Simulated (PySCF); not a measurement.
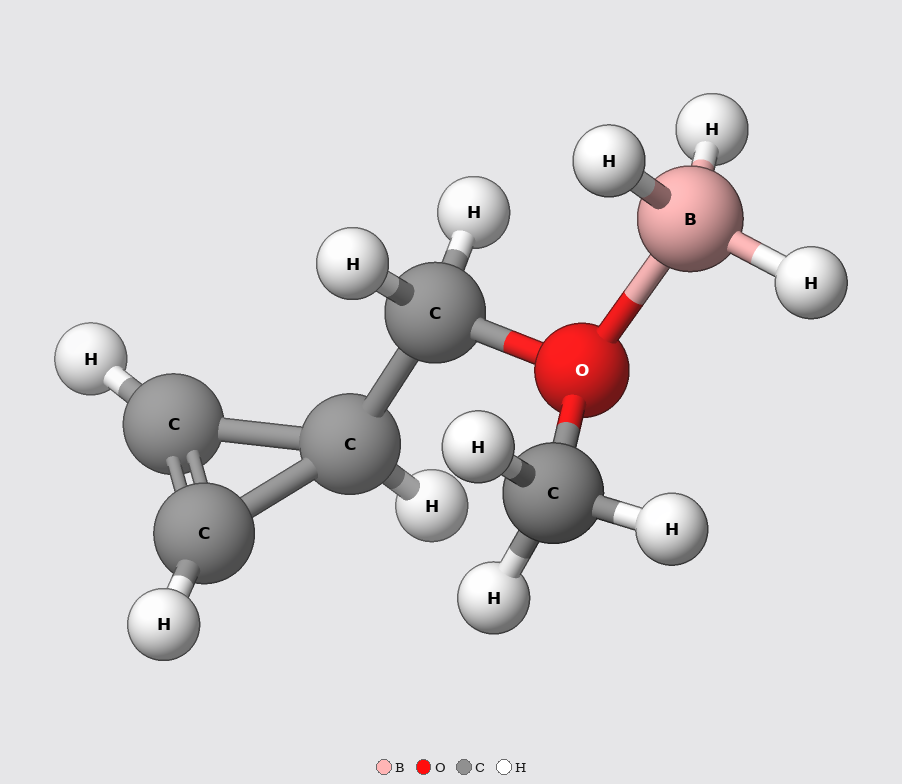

The computed structure is the end point of a GFN2-xTB optimisation. No frequency run is at hand to confirm it as a minimum. Level of theory: CAM-B3LYP/def2-SVPD, gas phase (PySCF 2.14.0). Excitations: vertical, linear response.

Q: Give the HOMO energy (Kohn–Sham orbital) at this level.

A: −9.23 eV.

Q: What is the mean static polarisability?

A: 78.0 bohr³.

Q: Give the brightest of the 8 lowest singlets at this level.

A: 7.96 eV.

Q: Estimate the lowest vertical singlet excitation.

A: 6.38 eV.

The geometry is semi-empirical. Around B such bond lengths and angles can be off by a tenth of an ångström or more and by several degrees, and values that hang on the shape move with them.

Time and hardware: the TDDFT CAM-B3LYP/def2-SVPD run behind this (18 atoms in its input) took 61 s of wall time on one thread of Arm Neoverse V1, with a peak memory of 1 GiB. The host was shared with other jobs, which can slow a run.
